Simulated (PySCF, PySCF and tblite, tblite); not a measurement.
# C9H8N2: a path driven as rotation about a bond, and NMR exchange

How fast is rotation about a bond in C9H8N2 (`C/C(C#N)=N\c1ccccc1`), and when do the exchanging lines merge?

Computed with tblite 0.8.0 (tight binding) and PySCF 2.14.0 (DFT, with response routines of our own); each step states its level. Atoms count from 0 throughout.

### Step 1. The starting structure

19 atoms, charge 0, multiplicity 1; geometry from: force field or distance geometry start.

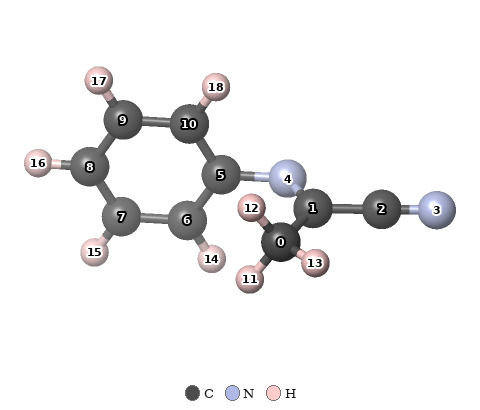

The starting geometry (carbon dark grey, nitrogen light blue, hydrogen pink), atoms numbered.

### Step 2. GFN2-xTB relaxation, start minimum

What the job is given:

```
{"job": {"xc": "GFN2-xTB", "basis": "xTB", "kind": "relax"}, "charge": 0, "multiplicity": 1}
C      2.027000    -0.171300     1.167400
C      2.025200     0.597300    -0.130800
C      3.284500     1.169700    -0.569500
N      4.297500     1.629300    -0.904000
N      1.043200     0.818700    -0.924700
C     -0.223900     0.309600    -0.610500
C     -0.606800    -0.949800    -1.065400
C     -1.864300    -1.454000    -0.743400
C     -2.751900    -0.699000     0.012500
C     -2.389000     0.573800     0.452600
C     -1.124200     1.076400     0.131100
H      1.699700    -1.202900     0.988800
H      1.318700     0.302800     1.880000
H      3.017800    -0.184100     1.619000
H      0.070600    -1.534000    -1.666600
H     -2.168000    -2.441400    -1.091200
H     -3.741800    -1.083000     0.254500
H     -3.082200     1.172300     1.025600
H     -0.841900     2.079100     0.465400
```

Command:

```console
OMP_NUM_THREADS=1 python ens_run.py task.json out
```

This one command runs the whole study; its stages follow in the order run.

Log:

```text
step      E/eV     max force
  0    -792.28694    2.108
  1    -792.26909    5.192
  2    -792.34934    0.842
  3    -792.36159    0.708
  4    -792.37106    0.189
  5    -792.37621    0.176
  6    -792.37826    0.159
  7    -792.37976    0.079
  8    -792.38096    0.086
  9    -792.38183    0.078
 10    -792.38242    0.055
 11    -792.38306    0.066
 12    -792.38380    0.081
 13    -792.38459    0.090
 14    -792.38536    0.078
 15    -792.38612    0.084
 16    -792.38679    0.073
 17    -792.38729    0.064
 18    -792.38767    0.053
 19    -792.38803    0.048
 20    -792.38839    0.055
 21    -792.38872    0.053
 22    -792.38902    0.046
 23    -792.38934    0.049
 24    -792.38969    0.044
 25    -792.39000    0.052
 26    -792.39022    0.038
 27    -792.39039    0.036
 28    -792.39057    0.035
 29    -792.39076    0.039
 30    -792.39094    0.042
 31    -792.39111    0.036
 32    -792.39131    0.035
 33    -792.39154    0.045
 34    -792.39186    0.060
 35    -792.39228    0.064
 36    -792.39285    0.064
 37    -792.39350    0.067
 38    -792.39402    0.045
 39    -792.39432    0.034
 40    -792.39453    0.034
 41    -792.39475    0.043
 42    -792.39497    0.041
 43    -792.39516    0.028
 44    -792.39529    0.024
 45    -792.39539    0.026
 46    -792.39547    0.021
 47    -792.39552    0.019
 48    -792.39554    0.009
 49    -792.39555    0.006
 50    -792.39556    0.006
 51    -792.39556    0.004
 52    -792.39557    0.005
 53    -792.39557    0.004
 54    -792.39557    0.004
 55    -792.39557    0.003
 56    -792.29528    1.560
 57    -792.36185    1.073
 58    -792.38846    0.919
 59    -792.38766    1.375
 60    -792.39704    0.160
 61    -792.39803    0.084
 62    -792.39841    0.053
 63    -792.39866    0.047
 64    -792.39879    0.033
 65    -792.39887    0.019
 66    -792.39890    0.013
 67    -792.39893    0.014
 68    -792.39895    0.013
 69    -792.39897    0.015
 70    -792.39899    0.016
 71    -792.39902    0.019
 72    -792.39906    0.021
 73    -792.39911    0.020
 74    -792.39916    0.016
 75    -792.39921    0.017
 76    -792.39927    0.021
 77    -792.39936    0.026
 78    -792.39945    0.024
 79    -792.39954    0.024
 80    -792.39961    0.023
 81    -792.39972    0.027
 82    -792.39987    0.033
 83    -792.40008    0.040
 84    -792.40033    0.045
 85    -792.40066    0.051
 86    -792.40118    0.065
 87    -792.40189    0.074
 88    -792.40263    0.113
 89    -792.40065    0.237
 90    -792.40385    0.089
 91    -792.40434    0.048
 92    -792.40514    0.048
 93    -792.40598    0.181
 94    -792.40701    0.074
 95    -792.40771    0.073
 96    -792.40659    0.291
 97    -792.40901    0.042
 98    -792.40953    0.044
 99    -792.40856    0.279
100    -792.41068    0.050
101    -792.41114    0.051
102    -792.41188    0.151
103    -792.41252    0.062
104    -792.41298    0.044
105    -792.41383    0.040
106    -792.41420    0.052
107    -792.41460    0.047
108    -792.41509    0.044
109    -792.41551    0.040
110    -792.41580    0.052
111    -792.41604    0.044
112    -792.41634    0.062
113    -792.41674    0.060
114    -792.41724    0.050
115    -792.41746    0.051
116    -792.41773    0.037
117    -792.41791    0.039
118    -792.41809    0.029
119    -792.41823    0.032
120    -792.41839    0.027
121    -792.41856    0.029
122    -792.41864    0.068
123    -792.41876    0.083
124    -792.41891    0.041
125    -792.41917    0.068
126    -792.41933    0.055
127    -792.41949    0.031
128    -792.41956    0.030
129    -792.41964    0.033
130    -792.41972    0.031
131    -792.41991    0.025
132    -792.42004    0.029
133    -792.42022    0.039
134    -792.42045    0.041
135    -792.42080    0.034
136    -792.42109    0.048
137    -792.42130    0.048
138    -792.42146    0.041
139    -792.42160    0.047
140    -792.42174    0.027
141    -792.42190    0.021
142    -792.42200    0.022
143    -792.42220    0.022
144    -792.42233    0.025
145    -792.42242    0.026
146    -792.42250    0.032
147    -792.42263    0.031
148    -792.42280    0.037
149    -792.42293    0.028
150    -792.42302    0.036
151    -792.42312    0.038
152    -792.42335    0.040
153    -792.42372    0.055
154    -792.42422    0.056
155    -792.42470    0.044
156    -792.42510    0.040
157    -792.42544    0.041
158    -792.42581    0.054
159    -792.42629    0.083
160    -792.42683    0.060
161    -792.42743    0.056
162    -792.42774    0.091
163    -792.42816    0.109
164    -792.42846    0.043
165    -792.42885    0.037
166    -792.42940    0.041
167    -792.43008    0.080
168    -792.43049    0.056
169    -792.43108    0.050
170    -792.43167    0.048
171    -792.43226    0.060
172    -792.43266    0.059
173    -792.43305    0.073
174    -792.43343    0.051
175    -792.43387    0.065
176    -792.43432    0.063
177    -792.43465    0.059
178    -792.43493    0.039
179    -792.43517    0.046
180    -792.43542    0.046
181    -792.43570    0.048
182    -792.43589    0.039
183    -792.43606    0.039
184    -792.43625    0.034
185    -792.43646    0.037
186    -792.43674    0.039
187    -792.43711    0.042
188    -792.43750    0.071
189    -792.43785    0.047
190    -792.43819    0.058
191    -792.43840    0.063
192    -792.43867    0.034
193    -792.43889    0.029
194    -792.43911    0.033
195    -792.43922    0.023
196    -792.43930    0.021
197    -792.43942    0.029
198    -792.43950    0.026
199    -792.43955    0.017
200    -792.43960    0.021
201    -792.43965    0.019
202    -792.43972    0.016
203    -792.43976    0.015
204    -792.43980    0.014
205    -792.43983    0.014
206    -792.43986    0.012
207    -792.43989    0.013
208    -792.43993    0.013
209    -792.43997    0.015
210    -792.44002    0.019
211    -792.44007    0.015
212    -792.44010    0.013
213    -792.44014    0.018
214    -792.44018    0.016
215    -792.44022    0.014
216    -792.44025    0.015
217    -792.44028    0.014
218    -792.44031    0.011
219    -792.44033    0.011
220    -792.44035    0.009
221    -792.44037    0.011
222    -792.44038    0.012
223    -792.44040    0.014
224    -792.44042    0.013
225    -792.44044    0.008
226    -792.44045    0.007
227    -792.44046    0.008
228    -792.44047    0.010
229    -792.44048    0.007
230    -792.44048    0.007
231    -792.44049    0.009
232    -792.44050    0.010
233    -792.44051    0.009
234    -792.44051    0.006
235    -792.44051    0.003
236    -792.44052    0.002
```

Gain 0.154 eV; displacement 0.54 Å root mean square.

### Step 3. Relaxed scan, rotation

What the job is given:

```
{"job": {"xc": "GFN2-xTB", "basis": "xTB", "coordinate": [["t", [0, 1, 4, 5], 0.5], ["t", [2, 1, 4, 5], 0.5]], "kind": "drive"}, "charge": 0, "multiplicity": 1}
C      2.282194    -0.497416     0.918008
C      2.039012     0.599502    -0.081439
C      3.216723     1.289716    -0.496803
N      4.189902     1.809658    -0.804140
N      0.935262     0.993598    -0.559532
C     -0.297075     0.422237    -0.345523
C     -0.552434    -0.921741    -0.628987
C     -1.834114    -1.422985    -0.506803
C     -2.868140    -0.606981    -0.079900
C     -2.619123     0.727808     0.201951
C     -1.350185     1.248528     0.054134
H      2.779842    -1.335541     0.429700
H      1.340431    -0.838276     1.343687
H      2.937726    -0.137485     1.710069
H      0.251163    -1.552560    -0.981503
H     -2.023392    -2.460688    -0.740027
H     -3.865448    -1.006507     0.025028
H     -3.423729     1.369594     0.529193
H     -1.145989     2.286861     0.266187
```

Log:

```text
point  coordinate     E/eV
  0     99.400     -792.39521
  1    113.700     -792.26461
  2    129.000     -792.09726
  3    144.700     -792.00810
  4    160.300     -791.99870
  5    175.200     -791.99840
  6    190.300     -791.98490
  7    205.400     -791.99704
  8    222.100     -792.11537
  9    236.800     -792.30764
 10    251.100     -792.43485
 11    265.200     -792.47528
```

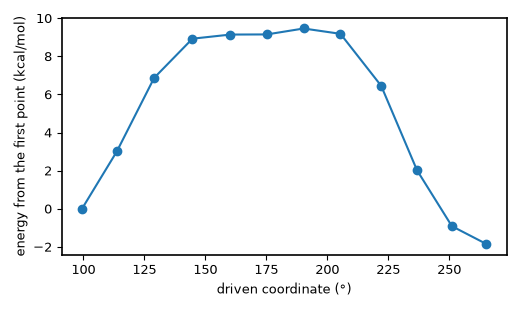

Energy along the scan.

### Step 4. Nudged elastic band, leg 1

The job, as its differences from that of step 3:

```diff
@@ -1,2 +1,2 @@
-{"job": {"xc": "GFN2-xTB", "basis": "xTB", "coordinate": [["t", [0, 1, 4, 5], 0.5], ["t", [2, 1, 4, 5], 0.5]], "kind": "drive"}, "charge": 0, "multiplicity": 1}
+{"job": {"xc": "GFN2-xTB", "basis": "xTB", "kind": "neb"}, "charge": 0, "multiplicity": 1}
 C      2.282194    -0.497416     0.918008
```

Log:

```text
image   E - E0 / eV
  0       0.0000
  1       0.0796
  2       0.1598
  3       0.4247
  4       0.1550
  5       0.0310
  6      -0.0382
```

The run did not converge, so its numbers are no properties of the molecule.

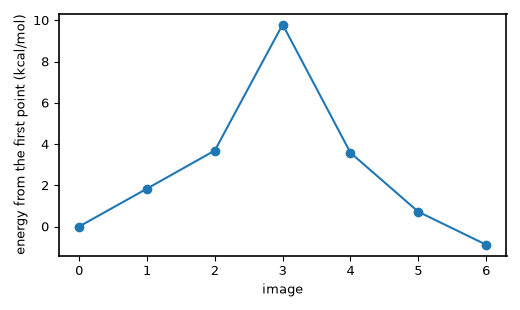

Energy along the band.

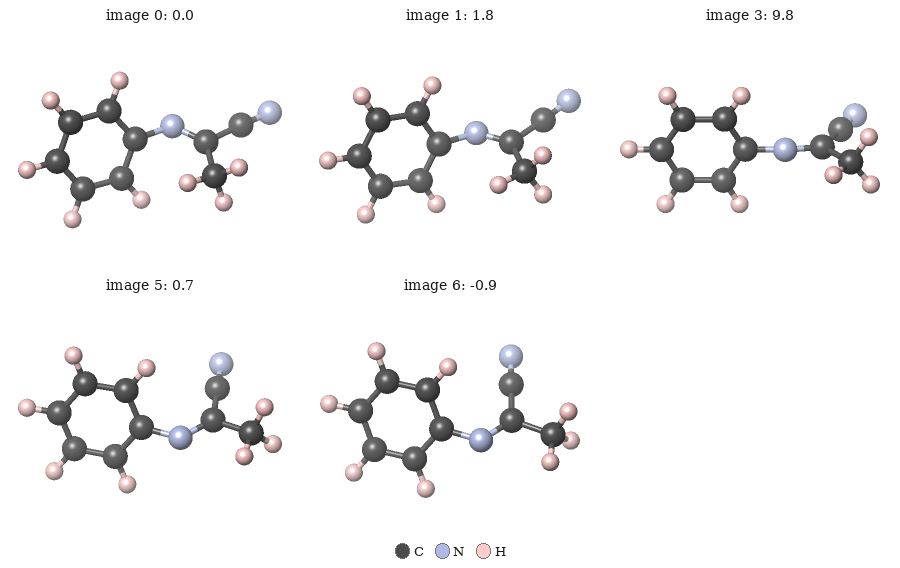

Images along the band, with energies in kcal/mol.

### Step 5. Saddle search, leg 1

What the job is given:

```
{"job": {"xc": "GFN2-xTB", "basis": "xTB", "kind": "saddle"}, "charge": 0, "multiplicity": 1}
C      2.990147    -0.183718     1.237658
C      2.127160     0.354449     0.133139
C      2.774646     1.266865    -0.772497
N      3.251338     1.998887    -1.513389
N      0.949872     0.016682    -0.082096
C     -0.366609    -0.100291    -0.188729
C     -0.936865    -1.173536    -0.884599
C     -2.307984    -1.268958    -0.998987
C     -3.136209    -0.321085    -0.419878
C     -2.573613     0.731522     0.283629
C     -1.205962     0.856582     0.400294
H      3.843629    -0.713689     0.815484
H      2.418522    -0.855583     1.872041
H      3.375225     0.645266     1.830800
H     -0.289317    -1.909764    -1.337224
H     -2.734041    -2.097732    -1.545826
H     -4.207496    -0.399879    -0.518233
H     -3.206999     1.473692     0.746988
H     -0.765445     1.680292     0.941424
```

Log:

```text
step      E/eV     max force
  0    -791.98490   0.3755
  1    -791.99351   0.2259
  2    -791.99690   0.2618
  3    -791.99658   0.2526
  4    -791.99227   0.7505
  5    -791.99955   0.0692
  6    -792.00020   0.0215
  7    -792.00021   0.0093
  8    -792.00021   0.0017
lowest wavenumbers (cm-1): -227.5 30.7 65.9 102.5 107.4 149.3
```

Point group Cs; 1 imaginary mode, 228i cm⁻¹, carried by N4. It was not shown to link both ends.

At the saddle the angle C1–N4–C5 (179°) is nearly straight.

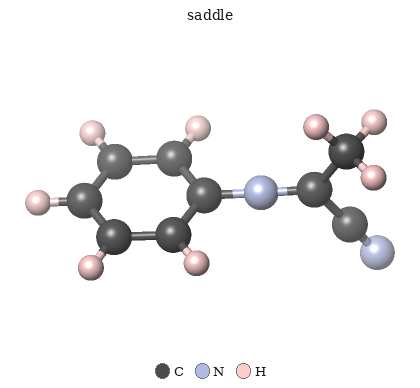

The saddle point.

### Step 6. Saddle search, leg 1

What the job is given:

```
{"job": {"xc": "GFN2-xTB", "basis": "xTB", "kind": "saddle"}, "charge": 0, "multiplicity": 1}
C      2.954351    -0.083229     1.328023
C      2.133121     0.358023     0.147931
C      2.843441     1.069614    -0.879231
N      3.400013     1.638367    -1.703666
N      0.916585     0.113787     0.087087
C     -0.380167    -0.020264    -0.154934
C     -0.865916    -1.094845    -0.910677
C     -2.225540    -1.253255    -1.081371
C     -3.123442    -0.364257    -0.513571
C     -2.645232     0.678502     0.263713
C     -1.292020     0.850830     0.458790
H      3.770518    -0.725011     1.001795
H      2.320013    -0.624588     2.026293
H      3.382566     0.785595     1.825302
H     -0.166871    -1.793598    -1.345439
H     -2.586277    -2.081210    -1.674117
H     -4.183584    -0.480740    -0.675364
H     -3.334232     1.368493     0.728847
H     -0.917329     1.657784     1.070588
```

Log:

```text
step      E/eV     max force
  0    -792.01582   0.2587
  1    -791.99988   0.1381
  2    -791.99991   0.1025
  3    -792.00005   0.0886
  4    -792.00018   0.0313
  5    -792.00018   0.0441
  6    -792.00021   0.0017
lowest wavenumbers (cm-1): -227.5 30.8 66.0 102.4 108.2 149.3
```

Point group Cs; 1 imaginary mode, 228i cm⁻¹, carried by N4. It was not shown to link both ends.

At the saddle the angle C1–N4–C5 (179°) is nearly straight.

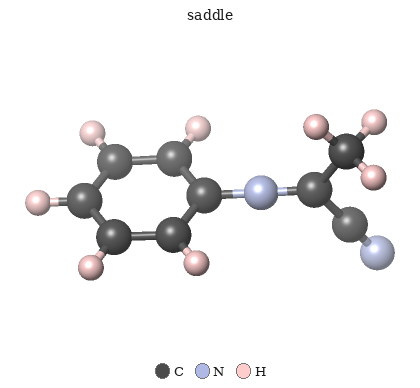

The saddle point.

### Step 7. Shieldings, start: PBE0/pcSseg-1

What the job is given:

```
{"job": {"kind": "nmr", "xc": "PBE0", "basis": "pcSseg-1", "pop": false}, "charge": 0, "multiplicity": 1}
C      2.282194    -0.497416     0.918008
C      2.039012     0.599502    -0.081439
C      3.216723     1.289716    -0.496803
N      4.189902     1.809658    -0.804140
N      0.935262     0.993598    -0.559532
C     -0.297075     0.422237    -0.345523
C     -0.552434    -0.921741    -0.628987
C     -1.834114    -1.422985    -0.506803
C     -2.868140    -0.606981    -0.079900
C     -2.619123     0.727808     0.201951
C     -1.350185     1.248528     0.054134
H      2.779842    -1.335541     0.429700
H      1.340431    -0.838276     1.343687
H      2.937726    -0.137485     1.710069
H      0.251163    -1.552560    -0.981503
H     -2.023392    -2.460688    -0.740027
H     -3.865448    -1.006507     0.025028
H     -3.423729     1.369594     0.529193
H     -1.145989     2.286861     0.266187
```

Log:

```text
coarse grid: 16864 points
cycle   1  E = -456.4939364834  dE =  2.016e+00  |g| = 5.716e-01  |ddm| = 4.397e+00
cycle   2  E = -456.3094935668  dE =  1.844e-01  |g| = 1.090e+00  |ddm| = 1.550e+00
cycle   3  E = -456.5698017635  dE = -2.603e-01  |g| = 1.881e-01  |ddm| = 9.831e-01
cycle   4  E = -456.5770824141  dE = -7.281e-03  |g| = 6.416e-02  |ddm| = 1.818e-01
cycle   5  E = -456.5778346739  dE = -7.523e-04  |g| = 2.794e-02  |ddm| = 6.962e-02
cycle   6  E = -456.5779983909  dE = -1.637e-04  |g| = 7.858e-03  |ddm| = 2.735e-02
cycle   7  E = -456.5780124253  dE = -1.403e-05  |g| = 2.293e-03  |ddm| = 1.106e-02
cycle   8  E = -456.5780136821  dE = -1.257e-06  |g| = 7.738e-04  |ddm| = 3.058e-03
final grid: 165832 points
cycle   9  E = -456.6411895108  dE = -4.508e-05  |g| = 7.840e-03  |ddm| = 4.878e-02
cycle  10  E = -456.6411862311  dE =  3.280e-06  |g| = 8.770e-03  |ddm| = 1.850e-02
cycle  11  E = -456.6412045344  dE = -1.830e-05  |g| = 2.332e-03  |ddm| = 1.047e-02
cycle  12  E = -456.6412058181  dE = -1.284e-06  |g| = 4.357e-04  |ddm| = 2.255e-03
cycle  13  E = -456.6412058582  dE = -4.013e-08  |g| = 1.088e-04  |ddm| = 5.102e-04
cycle  14  E = -456.6412058608  dE = -2.594e-09  |g| = 4.327e-05  |ddm| = 1.610e-04
cycle  15  E = -456.6412058611  dE = -3.172e-10  |g| = 2.214e-05  |ddm| = 4.305e-05
converged SCF energy = -456.6412058611

GIAO shielding tensors (ppm)
atom      isotropic    diamagn.    paramagn.     s11        s22        s33       span
  0 C      163.960     250.447     -86.486    139.896    163.972    188.014     48.118
  1 C       40.516     253.713    -213.197    -68.569     66.032    124.084    192.653
  2 C       65.503     259.839    -194.336    -51.925    -42.761    291.194    343.119
  3 N      -42.945     339.628    -382.573   -203.271   -175.096    249.532    452.803
  4 N     -163.126     334.195    -497.321   -542.500   -157.703    210.826    753.326
  5 C       35.030     258.345    -223.315    -59.073     23.456    140.708    199.780
  6 C       66.449     253.350    -186.902    -22.417     55.267    166.497    188.913
  7 C       52.810     253.692    -200.882    -57.708     38.515    177.623    235.331
  8 C       55.615     254.093    -198.478    -53.899     41.077    179.667    233.567
  9 C       51.377     253.944    -202.567    -60.835     36.515    178.452    239.288
 10 C       58.582     249.080    -190.498    -37.318     42.987    170.076    207.395
 11 H       29.613      28.928       0.685     26.416     27.621     34.802      8.386
 12 H       29.131      31.901      -2.770     24.068     30.330     32.993      8.925
 13 H       29.671      27.966       1.705     26.240     27.922     34.850      8.610
 14 H       25.121      33.749      -8.629     21.105     24.569     29.689      8.584
 15 H       24.056      30.249      -6.193     20.732     24.357     27.080      6.349
 16 H       24.232      29.074      -4.841     21.080     24.934     26.684      5.605
 17 H       23.899      29.229      -5.330     20.770     24.280     26.647      5.877
 18 H       24.364      31.702      -7.338     20.537     24.181     28.375      7.838
```

Run time: 42 s. Hardware: 1 thread of Arm Neoverse V2, shared host.

In short: HOMO -6.92 eV, LUMO -2.14 eV; dipole 4.65 D.

[end of part 1 of 3]
